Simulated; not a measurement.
**Single-point calculation of SiH₄**

SiH₄, multiplicity 3, SMILES [SiH4], computed with SVWN5/3-21G, UKS.

The geometry is that of the parent species in another charge or spin state. The geometry comes from this level: PBE0-D4/def2-TZVP.

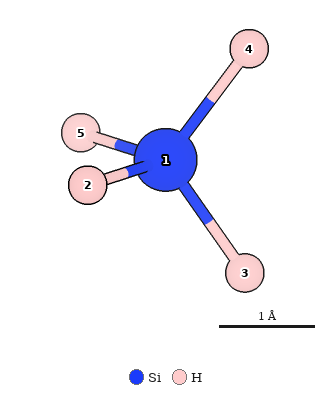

**Figure 1.** The input geometry (ball-and-stick view, seen at a tilt; atoms are numbered from 1 in the order of the input). Bond lengths as drawn: H–Si 1.48 Å.

### The input
```yaml
crystal:
  periodic: [false, false, false]
  atoms:
    - {symbol: Si, position_ang: [-0.000000, 0.000000, -0.000100]}
    - {symbol: H, position_ang: [0.967600, -0.688400, 0.890900]}
    - {symbol: H, position_ang: [-1.331000, 0.044900, 0.656000]}
    - {symbol: H, position_ang: [-0.105100, -0.740300, -1.282600]}
    - {symbol: H, position_ang: [0.468500, 1.383800, -0.264200]}
basis:
  gaussian: {orbitals: 3-21G.json}
magnetization: {spin_polarized: true, initial_magnetization: 2}
hamiltonian: {xc: {name: SVWN5}}
accuracy: high
```

Hardware: 1 thread of Arm Neoverse V1, 24 GiB of memory available, shared host.

Launched with:
```bash
dft run job.yaml --threads 1 --pin off --max-ram 2610MiB --events-out events.jsonl --progress --plain --runs-dir runs
```

### What the program printed
```
Functional definition: SVWN5
  name "SVWN5"
  exchange = slater_x
  correlation = vwn5_c
426 factors; integrals over basis functions are off by at most 2.7e-9 eV
mean field evaluation 1: about -7857.0425 eV, gradient 7.4e0 eV
mean field evaluation 2: about -7854.5965 eV, gradient 1.5e1 eV
mean field evaluation 4: about -7856.8822 eV, gradient 7.4e0 eV
mean field evaluation 8: about -7858.1661 eV, gradient 1.6e-1 eV
mean field evaluation 16: about -7858.1573 eV, gradient 1.4e-8 eV
mean field evaluation 32: about -7858.1053 eV, gradient 9.2e-1 eV
mean field evaluation 64: about -7858.1572 eV, gradient 2.0e-8 eV
mean field -7858.15727703 eV, -288.7819534807 hartree, gradient 1.5e-8 eV, S^2 2.000477; 8 other end points of the search recorded, 0 dependent functions left out
reference -7858.15727971 eV, -288.7819535789 hartree; 10, 8 occupied and 11, 13 virtual orbitals, 426 factors
Total energy: -7858.15727971 eV, -288.7819535789 hartree
```

### Summary

```csv
quantity,value
outcome,converged
total energy,−288.781954 hartree
basis functions,21
⟨S²⟩,2.000
SCF solution under orbital rotations,stable
wall time,2.8 s
peak memory,0.099 GiB
```
